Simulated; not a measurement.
How methods differ on CH6ClInSi (SMILES [CH3][In]([SiH3])[Cl])

CH6ClInSi: 10 atoms, total charge 0, spin state singlet. As SMILES, `[CH3][In]([SiH3])[Cl]`. Geometry: relaxed at PBE0-D4/def2-TZVP.

Quantity: the HOMO–LUMO gap, in eV. The values are calculated.

| level | kind | program | value (eV) | CPU time |
| --- | --- | --- | --- | --- |
| HF/def2-SVP (core potential) | Hartree–Fock | unnamed code | 10.71 | 3.1 s |
| BLYP/def2-SVP (core potential) | GGA | unnamed code | 3.66 | 5.9 s |
| revPBE/def2-SVP (core potential) | GGA | unnamed code | 3.83 | 5.8 s |
| r2SCAN/def2-SVP (core potential) | meta-GGA | unnamed code | 4.21 | 11 s |
| B3LYP/def2-SVP (core potential) | global hybrid | unnamed code | 5.13 | 6.8 s |
| PBE0/def2-SVP (core potential) | global hybrid | unnamed code | 5.61 | 6.9 s |
| CAM-B3LYP/def2-SVP (core potential) | range-separated hybrid | unnamed code | 7.69 | 7.5 s |
| wB97X/def2-SVP (core potential) | range-separated hybrid | unnamed code | 9.59 | 22 s |

The values span 3.66 to 10.71 eV. Orbital gaps aren't excitation energies; they tend to grow with the share of exact exchange. Times are those of the runs behind each value, whatever else they computed, on shared processors: orders of magnitude only.

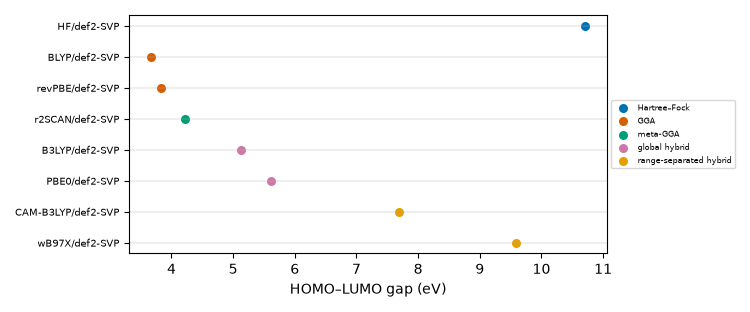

The values of the table, level by level.

Hardware for the timed runs behind this: one thread of Intel Xeon 6975P-C (Granite Rapids). The hosts were shared with other jobs. The program was a development build.
